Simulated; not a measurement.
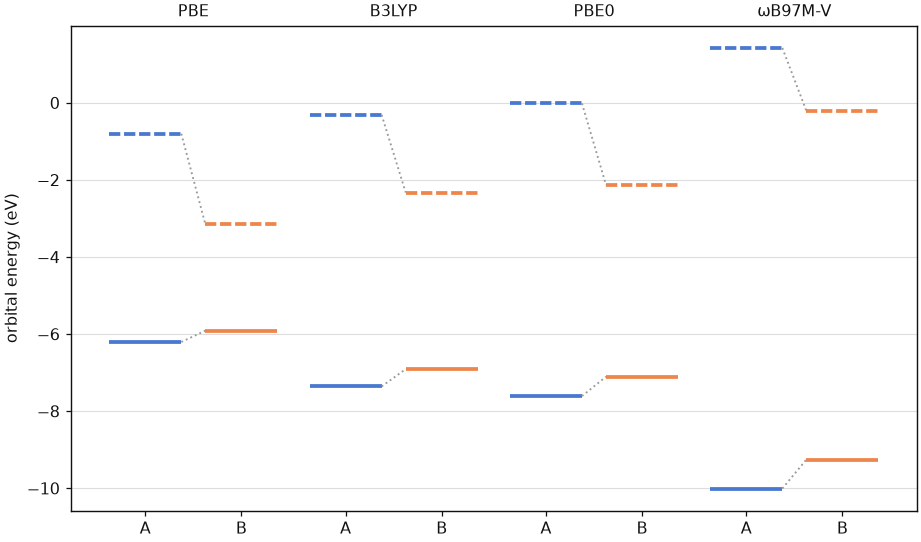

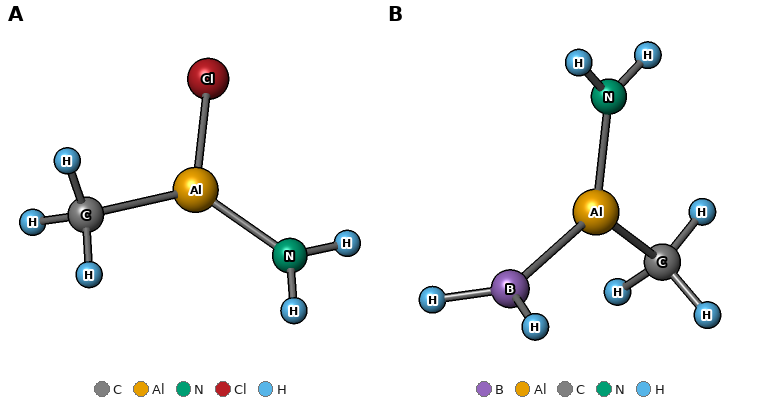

One change: A, CH₅AlClN (SMILES [CH3][Al]([NH2])[Cl]), becomes B, CH₇AlBN (SMILES [BH2][Al]([CH3])[NH2]). Cl on Al is replaced by BH₂. HOMO (solid) and LUMO (dashed) computed in def2-TZVPP at PBE0-D4/def2-TZVP geometries, both minima by their frequencies, gas phase. Empty levels above zero depend strongly on the basis.

### What does the change do to HOMO and LUMO?

PBE: the HOMO rises by 0.29 eV, the LUMO falls by 2.35 eV, and the separation goes from 5.40 to 2.76 eV. B3LYP: the HOMO rises by 0.45 eV, the LUMO falls by 2.01 eV, and the separation goes from 7.04 to 4.58 eV. PBE0: the HOMO rises by 0.50 eV, the LUMO falls by 2.12 eV, and the separation goes from 7.59 to 4.97 eV. ωB97M-V: the HOMO rises by 0.75 eV, the LUMO falls by 1.63 eV, and the separation goes from 11.43 to 9.05 eV.

### Do the functionals agree on the effect?

They agree on the direction for both levels; the HOMO shift lies between 0.29 and 0.75 eV and the LUMO shift between −2.35 and −1.63 eV, while the separations themselves differ by up to 6.3 eV between functionals.
